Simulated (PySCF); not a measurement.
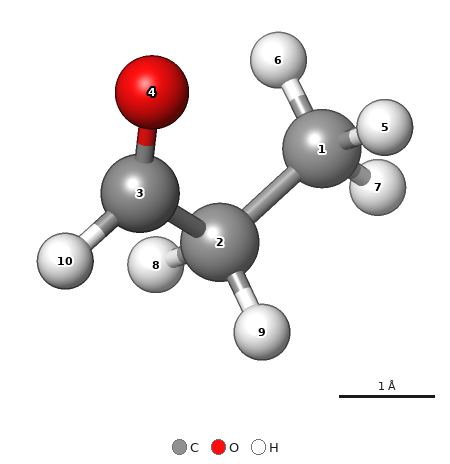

*The structure as given in the input (ball-and-stick view, seen at a tilt; atoms are numbered from 1 in the order of the input).*

# Spin–spin coupling calculation of C₃H₆O

- system: C₃H₆O
- method: B3LYP/pcJ-1 indirect spin-spin coupling, non-relativistic, gas phase (PySCF 2.14.0)

The geometry comes from this level: GFN2-xTB. Figures and captions count atoms from 1; the log counts them from 0 in places.

Input
```
{"job": {"xc": "B3LYP", "basis": "pcJ-1", "kind": "j"}, "charge": 0, "multiplicity": 1}
C     -1.166470     0.139953     0.059664
C      0.184241    -0.561150     0.026944
C      1.331844     0.396023    -0.112929
O      1.246543     1.587401    -0.197171
H     -1.314387     0.709692    -0.854056
H     -1.208916     0.830976     0.897592
H     -1.971653    -0.583345     0.158177
H      0.347475    -1.139736     0.940764
H      0.239910    -1.265764    -0.807946
H      2.320296    -0.109397    -0.133565
```

The first line tells a small driver script what to run in PySCF; the rest is the geometry in Å.

Command:
```bash
OMP_NUM_THREADS=1 python <driver script> task.json out
```

Log
```
coarse grid: 8064 points
cycle   1  E = -192.9818540443  dE =  3.907e-01  |g| = 8.226e-01  |ddm| = 2.368e+00
cycle   2  E = -192.4743843327  dE =  5.075e-01  |g| = 1.801e+00  |ddm| = 2.608e+00
cycle   3  E = -193.1095490427  dE = -6.352e-01  |g| = 1.646e-01  |ddm| = 2.117e+00
cycle   4  E = -193.1147114991  dE = -5.162e-03  |g| = 8.160e-02  |ddm| = 1.731e-01
cycle   5  E = -193.1162164220  dE = -1.505e-03  |g| = 1.050e-02  |ddm| = 6.033e-02
cycle   6  E = -193.1162385715  dE = -2.215e-05  |g| = 2.880e-03  |ddm| = 8.291e-03
cycle   7  E = -193.1162401923  dE = -1.621e-06  |g| = 8.613e-04  |ddm| = 3.612e-03
final grid: 77064 points
cycle   8  E = -193.1589957560  dE = -9.150e-05  |g| = 6.796e-03  |ddm| = 1.465e-02
cycle   9  E = -193.1589775974  dE =  1.816e-05  |g| = 1.177e-02  |ddm| = 1.162e-02
cycle  10  E = -193.1590041360  dE = -2.654e-05  |g| = 2.104e-03  |ddm| = 8.670e-03
cycle  11  E = -193.1590049572  dE = -8.212e-07  |g| = 4.150e-04  |ddm| = 1.886e-03
cycle  12  E = -193.1590049938  dE = -3.667e-08  |g| = 6.453e-05  |ddm| = 2.886e-04
cycle  13  E = -193.1590049948  dE = -9.388e-10  |g| = 1.356e-05  |ddm| = 6.795e-05
```

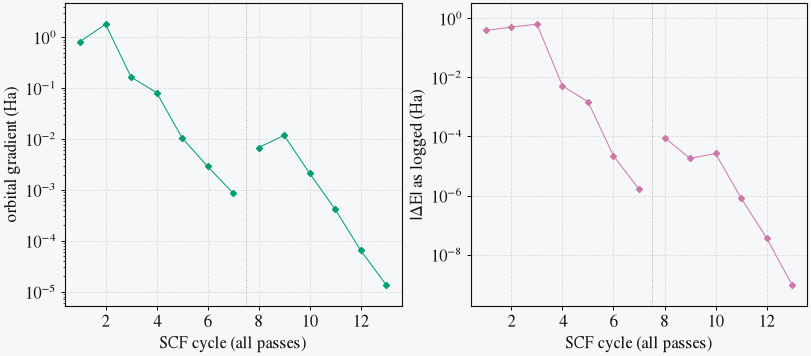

*Convergence of the self-consistent field: orbital gradient and size of the energy change against the SCF cycle. The dotted line marks the change from a coarse to the final integration grid.*

The first 7 cycles use a coarse grid, the final grid takes over at cycle 8, and the field converges after 13 cycles in all.

```
converged SCF energy = -193.1590049948

Indirect spin-spin couplings (Hz)
  i      j    bonds     total        FC       PSO       DSO        SD
  0 C    1 C    1     35.069    35.140    -0.242     0.172         -
  0 C    2 C    2     -2.222    -2.080    -0.144     0.003         -
  0 C    3 O    3     -1.581    -1.707     0.121     0.005         -
  0 C    4 H    1    135.381   133.631     1.119     0.632         -
  0 C    5 H    1    135.352   133.600     1.121     0.631         -
  0 C    6 H    1    132.432   130.567     1.279     0.585         -
  0 C    7 H    2     -3.115    -3.137     0.270    -0.248         -
  0 C    8 H    2     -3.131    -3.153     0.271    -0.248         -
  0 C    9 H    3      3.510     3.569     0.423    -0.483         -
  1 C    2 C    1     40.417    42.435    -2.253     0.236         -
  1 C    3 O    2      0.737    -1.622     2.310     0.050         -
  1 C    4 H    2     -4.381    -4.446     0.248    -0.182         -
  1 C    5 H    2     -4.370    -4.434     0.247    -0.183         -
  1 C    6 H    2     -2.347    -2.370     0.237    -0.213         -
  1 C    7 H    1    131.864   129.955     1.095     0.815         -
  1 C    8 H    1    131.811   129.901     1.096     0.815         -
  1 C    9 H    2     27.271    27.637    -0.148    -0.218         -
  2 C    3 O    1     32.891    12.104    20.830    -0.043         -
  2 C    4 H    3      2.420     2.606    -0.165    -0.022         -
  2 C    5 H    3      2.371     2.553    -0.160    -0.023         -
  2 C    6 H    3     11.247    11.294     0.380    -0.427         -
  2 C    7 H    2     -4.880    -4.730    -0.134    -0.016         -
  2 C    8 H    2     -4.908    -4.762    -0.130    -0.016         -
  2 C    9 H    1    170.024   170.110    -1.070     0.984         -
  3 O    6 H    4     -0.632    -0.699    -0.162     0.229         -
  3 O    7 H    3     -2.039    -2.577     0.247     0.291         -
  3 O    8 H    3     -2.042    -2.573     0.241     0.290         -
  3 O    9 H    2     -4.364    -7.839     3.050     0.426         -
  4 H    5 H    2    -14.434   -14.531     2.668    -2.571         -
  4 H    6 H    2    -13.294   -13.373     2.888    -2.809         -
  4 H    7 H    3     14.655    14.754     2.849    -2.947         -
  4 H    8 H    3      3.579     3.692     0.499    -0.613         -
  4 H    9 H    4     -0.643    -0.504     1.576    -1.716         -
  5 H    6 H    2    -13.284   -13.363     2.889    -2.810         -
  5 H    7 H    3      3.642     3.756     0.489    -0.603         -
  5 H    8 H    3     14.637    14.735     2.848    -2.947         -
  5 H    9 H    4     -0.642    -0.503     1.570    -1.709         -
  6 H    7 H    3      3.711     3.836     0.522    -0.647         -
  6 H    8 H    3      3.787     3.911     0.513    -0.638         -
  6 H    9 H    4      1.127     1.178     1.726    -1.777         -
  7 H    8 H    2    -21.155   -21.330     2.460    -2.285         -
  7 H    9 H    3      0.514     0.597     0.330    -0.412         -
  8 H    9 H    3      0.486     0.569     0.340    -0.423         -
```

Key numbers

- outcome: converged
- total energy: −193.159005 hartree
- HOMO: −7.19 eV
- LUMO: −0.79 eV
- dipole moment: 2.68 D
- hardware: 1 CPU thread, shared host
- wall time: 8.1 s
- peak memory: 0.75 GiB

Hardware: one thread of Arm Neoverse V1. The machine was shared with other jobs.
